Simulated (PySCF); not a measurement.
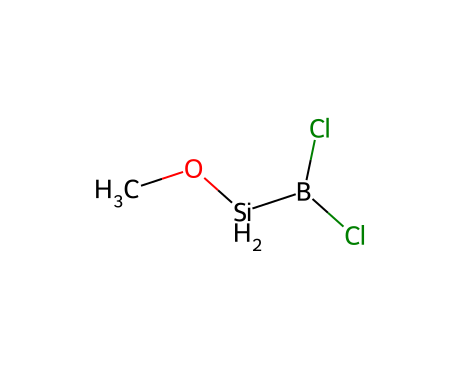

The computed structure is the end point of a PBE0-D3(BJ)/def2-SVP optimisation. No frequency run is at hand to confirm it as a minimum. Program: PySCF 2.14.0.

Tabulate HOMO energy (eV), dipole (D) at these levels: B97-D/pcSseg-1; BHandHLYP/pcSseg-1; BLYP/pcSseg-1; CAM-B3LYP/pcSseg-1; HF/pcSseg-1; KT2/pcSseg-1; KT3/pcSseg-1; PBE0/6-31G; PBE0/pcSseg-1; mPW1PW91/pcSseg-1.

```csv
level,HOMO energy (eV),dipole (D)
B97-D/pcSseg-1,−6.70,1.55
BHandHLYP/pcSseg-1,−9.54,1.91
BLYP/pcSseg-1,−6.53,1.46
CAM-B3LYP/pcSseg-1,−9.61,1.80
HF/pcSseg-1,−11.42,2.21
KT2/pcSseg-1,−6.77,1.54
KT3/pcSseg-1,−6.80,1.49
PBE0/6-31G,−7.89,2.12
PBE0/pcSseg-1,−8.20,1.73
mPW1PW91/pcSseg-1,−8.25,1.75
```

Timing: 9 timed runs behind this (inputs of 11 atoms) took 6.9 to 17 s of wall time each (median 12 s), on one thread of Arm Neoverse V2. The hosts were shared with other jobs.
